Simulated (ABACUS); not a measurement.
Run report: Ta4NiO11, geometry relaxation (part 1 of 4)

System: Ta4NiO11 (Cmmm, 16 atoms in the cell).
Method: Kohn-Sham DFT of a periodic cell, revPBE with D3(BJ), PseudoDojo NC SR 0.4.1 PBE standard (ABACUS 3.10.1).

The structure was built on a prototype by a generator; it need not be a known phase. The run did not end well. It belongs to a series of runs on one base structure; here: dispersion = D3(BJ).

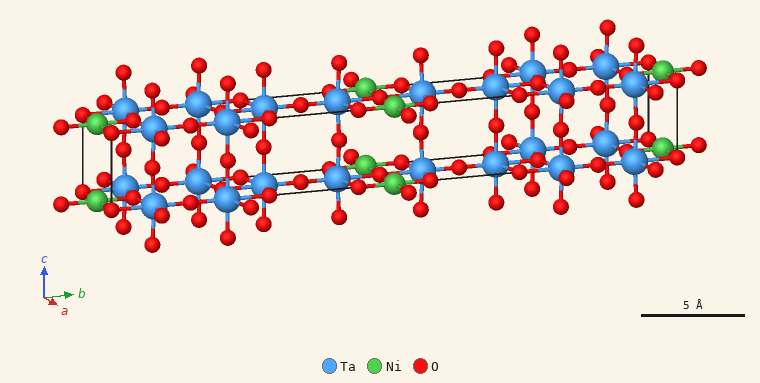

The structure as given in the input (ball-and-stick view of the cell 2 times as large as that of the calculation, set on its symmetry axes, seen slightly off an axis; bonded neighbours outside the cell are drawn too). An atom can appear more than once, as a periodic image.

Input file:
```
INPUT_PARAMETERS
suffix              Ta4NiO11
calculation         cell-relax
basis_type          lcao
pseudo_dir          ./
orbital_dir         ./
symmetry            1
dft_functional      revpbe
ecutwfc             100
pseudo_rcut         7
nspin               2
nbands              83
ks_solver           genelpa
smearing_method     fd
smearing_sigma      0.00367493
scf_thr             1e-07
scf_nmax            100
mixing_type         broyden
mixing_beta         0.4
cal_force           1
cal_stress          1
vdw_method          d3_bj
out_mul             1
relax_nmax          60
force_thr_ev        0.005
relax_method        cg
out_stru            1
stress_thr          1
press1              -20
press2              -20
press3              -20
```

File STRU:
```
ATOMIC_SPECIES
Ta 180.9479 Ta.upf
Ni 58.6934 Ni.upf
O 15.9990 O.upf

NUMERICAL_ORBITAL
Ta_confined-atom_7au_3s2p2d1f.orb
Ni_confined-atom_7au_3s2p2d1f.orb
O_confined-atom_6au_2s2p1d.orb

LATTICE_CONSTANT
1.8897261246

LATTICE_VECTORS
1.9549500000 -14.8297300000 0.0000000000
1.9549500000 14.8297300000 0.0000000000
0.0000000000 0.0000000000 3.8859000000

ATOMIC_POSITIONS
Direct

Ta
0.0
4
0.2043700000 0.7956300000 0.0000000000 1 1 1 mag 0
0.9245100000 0.0754900000 0.0000000000 1 1 1 mag 0
0.0754900000 0.9245100000 0.0000000000 1 1 1 mag 0
0.7956300000 0.2043700000 0.0000000000 1 1 1 mag 0

Ni
0.0
1
0.5000000000 0.5000000000 0.0000000000 1 1 1 mag 1

O
0.0
11
0.1398700000 0.8601300000 0.0000000000 1 1 1 mag 0
0.7210700000 0.2789300000 0.0000000000 1 1 1 mag 0
0.4364500000 0.5635500000 0.0000000000 1 1 1 mag 0
0.5635500000 0.4364500000 0.0000000000 1 1 1 mag 0
0.0000000000 0.0000000000 0.0000000000 1 1 1 mag 0
0.8601300000 0.1398700000 0.0000000000 1 1 1 mag 0
0.2789300000 0.7210700000 0.0000000000 1 1 1 mag 0
0.9279000000 0.0721000000 0.5000000000 1 1 1 mag 0
0.0721000000 0.9279000000 0.5000000000 1 1 1 mag 0
0.7943600000 0.2056400000 0.5000000000 1 1 1 mag 0
0.2056400000 0.7943600000 0.5000000000 1 1 1 mag 0
```

File KPT:
```
K_POINTS
0
Gamma
5 5 5 0 0 0
```

Machine: 8 threads of AMD EPYC 7571, 176 GiB of memory available, shared host.

Run as:
```bash
OMP_NUM_THREADS=1 mpirun -np 8 abacus > log
```

What the program printed:
```
ABACUS v3.10.1

               Atomic-orbital Based Ab-initio Computation at UStc

 ------------------------------------------------------------------------------------

 READING GENERAL INFORMATION
                           global_out_dir = OUT.Ta4NiO11/
                           global_in_card = INPUT
                               pseudo_dir = ./
                              orbital_dir = ./
                                    DSIZE = 8
                                    GSIZE = 1

 READING UNITCELL INFORMATION
                                    ntype = 3
                  lattice constant (Bohr) = 1.88973
              lattice constant (Angstrom) = 1

 READING ATOM TYPE 1
                               atom label = Ta
                      L=0, number of zeta = 3
                      L=1, number of zeta = 2
                      L=2, number of zeta = 2
                      L=3, number of zeta = 1
             number of atom for this type = 4
               magnetization of element 1 = 0

 READING ATOM TYPE 2
                               atom label = Ni
                      L=0, number of zeta = 3
                      L=1, number of zeta = 2
                      L=2, number of zeta = 2
                      L=3, number of zeta = 1
             number of atom for this type = 1
               magnetization of element 2 = 1

 READING ATOM TYPE 3
                               atom label = O
                      L=0, number of zeta = 2
                      L=1, number of zeta = 2
                      L=2, number of zeta = 1
             number of atom for this type = 11
               magnetization of element 3 = 0

                        TOTAL ATOM NUMBER = 16
DIRECT COORDINATES
    atom                   x                   y                   z     mag                  vx                  vy                  vz
taud_Ta1            0.2043700000        0.7956300000        0.0000000000  0.0000        0.0000000000        0.0000000000        0.0000000000
taud_Ta2            0.9245100000        0.0754900000        0.0000000000  0.0000        0.0000000000        0.0000000000        0.0000000000
taud_Ta3            0.0754900000        0.9245100000        0.0000000000  0.0000        0.0000000000        0.0000000000        0.0000000000
taud_Ta4            0.7956300000        0.2043700000        0.0000000000  0.0000        0.0000000000        0.0000000000        0.0000000000
taud_Ni1            0.5000000000        0.5000000000        0.0000000000  1.0000        0.0000000000        0.0000000000        0.0000000000
taud_O1            0.1398700000        0.8601300000        0.0000000000  0.0000        0.0000000000        0.0000000000        0.0000000000
taud_O2            0.7210700000        0.2789300000        0.0000000000  0.0000        0.0000000000        0.0000000000        0.0000000000
taud_O3            0.4364500000        0.5635500000        0.0000000000  0.0000        0.0000000000        0.0000000000        0.0000000000
taud_O4            0.5635500000        0.4364500000        0.0000000000  0.0000        0.0000000000        0.0000000000        0.0000000000
taud_O5            0.0000000000        0.0000000000        0.0000000000  0.0000        0.0000000000        0.0000000000        0.0000000000
taud_O6            0.8601300000        0.1398700000        0.0000000000  0.0000        0.0000000000        0.0000000000        0.0000000000
taud_O7            0.2789300000        0.7210700000        0.0000000000  0.0000        0.0000000000        0.0000000000        0.0000000000
taud_O8            0.9279000000        0.0721000000        0.5000000000  0.0000        0.0000000000        0.0000000000        0.0000000000
taud_O9            0.0721000000        0.9279000000        0.5000000000  0.0000        0.0000000000        0.0000000000        0.0000000000
taud_O10           0.7943600000        0.2056400000        0.5000000000  0.0000        0.0000000000        0.0000000000        0.0000000000
taud_O11           0.2056400000        0.7943600000        0.5000000000  0.0000        0.0000000000        0.0000000000        0.0000000000

                          Volume (Bohr^3) = 1520.5
                             Volume (A^3) = 225.315

 Lattice vectors: (Cartesian coordinate: in unit of a_0)
             +1.95495            -14.8297                  +0
             +1.95495            +14.8297                  +0
                   +0                  +0             +3.8859
 Reciprocal vectors: (Cartesian coordinate: in unit of 2 pi/a_0)
            +0.255761          -0.0337161                  +0
            +0.255761          +0.0337161                  -0
                   -0                  -0           +0.257341
 The esolver type has been set to : ksdft_lcao

                PAO radial cut off (Bohr) = 7

 Read in pseudopotential file is Ta.upf
                     pseudopotential type = NC
          exchange-correlation functional = PBE
                 nonlocal core correction = 1
                        valence electrons = 13
                                     lmax = 3
                           number of zeta = 4
                     number of projectors = 8
                           L of projector = 0
                           L of projector = 0
                           L of projector = 1
                           L of projector = 1
                           L of projector = 2
                           L of projector = 2
                           L of projector = 3
                           L of projector = 3
 XC functional updated to : revpbe
          exchange-correlation functional = REVPBE
                PAO radial cut off (Bohr) = 7

 Read in pseudopotential file is Ni.upf
                     pseudopotential type = NC
          exchange-correlation functional = PBE
                 nonlocal core correction = 1
                        valence electrons = 18
                                     lmax = 2
                           number of zeta = 4
                     number of projectors = 6
                           L of projector = 0
                           L of projector = 0
                           L of projector = 1
                           L of projector = 1
                           L of projector = 2
                           L of projector = 2
 XC functional updated to : revpbe
          exchange-correlation functional = REVPBE
                PAO radial cut off (Bohr) = 7

 Read in pseudopotential file is O.upf
                     pseudopotential type = NC
          exchange-correlation functional = PBE
                 nonlocal core correction = 1
                        valence electrons = 6
                                     lmax = 2
                           number of zeta = 2
                     number of projectors = 5
                           L of projector = 0
                           L of projector = 0
                           L of projector = 1
                           L of projector = 1
                           L of projector = 2
 XC functional updated to : revpbe
          exchange-correlation functional = REVPBE
     initial pseudo atomic orbital number = 94
 The readin total magnetization is 1

 SETUP THE ELECTRONS NUMBER
            electron number of element Ta = 13
      total electron number of element Ta = 52
            electron number of element Ni = 18
      total electron number of element Ni = 18
             electron number of element O = 6
       total electron number of element O = 66
            AUTOSET number of electrons:  = 136
                           occupied bands = 68
                                   NLOCAL = 273
                                   NBANDS = 83
                                   NBANDS = 83
                                   NLOCAL = 273

%%%%%%%%%%%%%%%%%%%%%%%%%%%%%%%%%%%%%%%%%%%%%%%%%%%%%%%%%%%%%%%%%%%%%%%%%%%%%%%%%%%%%%%%%%%%%%%%%%%%%%%%%%
 Warning: the number of valence electrons in pseudopotential > 5 for Ta: [Xe] 4f14 5d3 6s2
 Warning: the number of valence electrons in pseudopotential > 10 for Ni: [Ar] 3d8 4s2
 Pseudopotentials with additional electrons can yield (more) accurate outcomes, but may be less efficient.
 If you're confident that your chosen pseudopotential is appropriate, you can safely ignore this warning.
%%%%%%%%%%%%%%%%%%%%%%%%%%%%%%%%%%%%%%%%%%%%%%%%%%%%%%%%%%%%%%%%%%%%%%%%%%%%%%%%%%%%%%%%%%%%%%%%%%%%%%%%%%

 SETUP THE PLANE WAVE BASIS
 energy cutoff for charge/potential (unit:Ry) = 400
            fft grid for charge/potential = [ 180, 180, 48 ]
                        fft grid division = [ 5, 5, 3 ]
        big fft grid for charge/potential = [ 36, 36, 16 ]
                                     nbxx = 2592
                                     nrxx = 194400

 SETUP PLANE WAVES FOR CHARGE/POTENTIAL
                    number of plane waves = 205455
                         number of sticks = 6589

 PARALLEL PW FOR CHARGE/POTENTIAL
     PROC   COLUMNS(POT)             PW
        1            823          25683
        2            824          25682
        3            824          25682
        4            824          25682
        5            824          25682
        6            824          25682
        7            823          25681
        8            823          25681
 --------------- sum -------------------
        8           6589         205455
                            number of |g| = 11266
                                  max |g| = 36.1814
                                  min |g| = 0.0181884

----------- Double Check Mixing Parameters Begin ------------
mixing_type: broyden
mixing_beta: 0.4
mixing_gg0: 1
mixing_gg0_min: 0.1
mixing_beta_mag: 1.6
mixing_gg0_mag: 0
mixing_ndim: 8
----------- Double Check Mixing Parameters End ------------

 LATTICE VECTORS: (CARTESIAN COORDINATE: IN UNIT OF A0)
             +1.95495            -14.8297                  +0
             +1.95495            +14.8297                  +0
                   +0                  +0             +3.8859
                       right hand lattice = 1
                                   NORM_A = 14.958
                                   NORM_B = 14.958
                                   NORM_C = 3.8859
                           ALPHA (DEGREE) = 90
                           BETA  (DEGREE) = 90
                           GAMMA (DEGREE) = 164.98

 The lattice vectors have been changed (STRU_SIMPLE.cif)

(for optimal symmetric configuration:)
                             BRAVAIS TYPE = 11
                     BRAVAIS LATTICE NAME = 11. Orthorhombic C (base-centered)
                                    ibrav = 11
                                    IBRAV = 11
                                  BRAVAIS = BASE CENTERED ORTHORHOMBIC CELL
                       LATTICE CONSTANT A = 3.9099
                                B/A RATIO = 7.58573
                                C/A RATIO = 0.993862
Original cell was already a primitive cell.
                        ROTATION MATRICES = 8
              PURE POINT GROUP OPERATIONS = 8
                   SPACE GROUP OPERATIONS = 8
                                       C2 = 3
                                       C3 = 0
                                       C4 = 0
                                       C6 = 0
                                       S1 = 3
                                       S3 = 0
                                       S4 = 0
                                       S6 = 0
                              POINT GROUP = D_2h
                                       C2 = 3
                                       C3 = 0
                                       C4 = 0
                                       C6 = 0
                                       S1 = 3
                                       S3 = 0
                                       S4 = 0
                                       S6 = 0
               POINT GROUP IN SPACE GROUP = D_2h

 SETUP K-POINTS
                                    nspin = 2
                   Input type of k points = Monkhorst-Pack(Gamma)
                                   nkstot = 125
                       right hand lattice = 1
(for reciprocal lattice: )
                             BRAVAIS TYPE = 11
                     BRAVAIS LATTICE NAME = 11. Orthorhombic C (base-centered)
                                    ibrav = 11
                       right hand lattice = 1
(for k-lattice: )
                             BRAVAIS TYPE = 11
                     BRAVAIS LATTICE NAME = 11. Orthorhombic C (base-centered)
                                    ibrav = 11
                       right hand lattice = 1
                        ROTATION MATRICES = 8
                               nkstot_ibz = 27
K-POINTS REDUCTION ACCORDING TO SYMMETRY
     IBZ    DIRECT_X    DIRECT_Y    DIRECT_Z  WEIGHT  ibz2bz
       1  0.00000000  0.00000000  0.00000000  0.0080       0
       2  0.20000000  0.00000000  0.00000000  0.0320       1
       3  0.40000000  0.00000000  0.00000000  0.0320       2
       4  0.20000000  0.20000000  0.00000000  0.0160       6
       5  0.40000000  0.20000000  0.00000000  0.0320       7
       6 -0.20000000  0.40000000  0.00000000  0.0320       8
       7 -0.20000000  0.20000000  0.00000000  0.0160       9
       8  0.40000000  0.40000000  0.00000000  0.0160      12
       9 -0.40000000  0.40000000  0.00000000  0.0160      13
      10  0.00000000  0.00000000  0.20000000  0.0160      25
      11  0.20000000  0.00000000  0.20000000  0.0640      26
      12  0.40000000  0.00000000  0.20000000  0.0640      27
      13  0.20000000  0.20000000  0.20000000  0.0320      31
      14  0.40000000  0.20000000  0.20000000  0.0640      32
      15 -0.20000000  0.40000000  0.20000000  0.0640      33
      16 -0.20000000  0.20000000  0.20000000  0.0320      34
      17  0.40000000  0.40000000  0.20000000  0.0320      37
      18 -0.40000000  0.40000000  0.20000000  0.0320      38
      19  0.00000000  0.00000000  0.40000000  0.0160      50
      20  0.20000000  0.00000000  0.40000000  0.0640      51
      21  0.40000000  0.00000000  0.40000000  0.0640      52
      22  0.20000000  0.20000000  0.40000000  0.0320      56
      23  0.40000000  0.20000000  0.40000000  0.0640      57
      24 -0.20000000  0.40000000  0.40000000  0.0640      58
      25 -0.20000000  0.20000000  0.40000000  0.0320      59
      26  0.40000000  0.40000000  0.40000000  0.0320      62
```

The revPBE+D3(BJ) cell relaxation behind this (16 atoms in its input) was stopped at its time limit after 16 min of wall time on 8 MPI ranks of AMD EPYC 7571. The machine was shared with other jobs.
